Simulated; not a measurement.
# Electron bands of AlN

A single layer of AlN with a hexagonal cell, flat, a = 3.110 Å in the plane. The plot shows bands calculated with the PBEsol functional (a plane-wave cutoff of 420 eV and 9 × 9 × 1 k-points). Dots are the computed points. Zero is the top of the valence band.

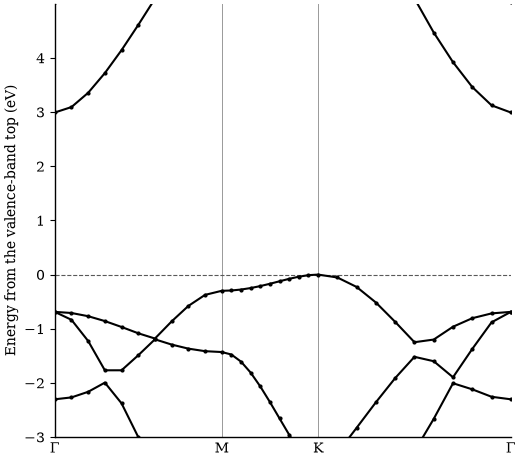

**Where on the path is the highest filled state?** At K.

**Where does the lowest empty state lie?** At Γ.

**Is the gap on this path direct, and how large is it?** Indirect, 2.99 eV; the smallest vertical gap is 3.68 eV.

PBEsol as a rule gives too small a gap, so the measured one is probably larger.

The run (SCF and bands, PBEsol, AlN, 2 atoms, k-mesh 9×9×1, cutoff 420 eV) took 1 s on 8 threads of Intel Xeon at 2.60GHz (Ice Lake), shared host.
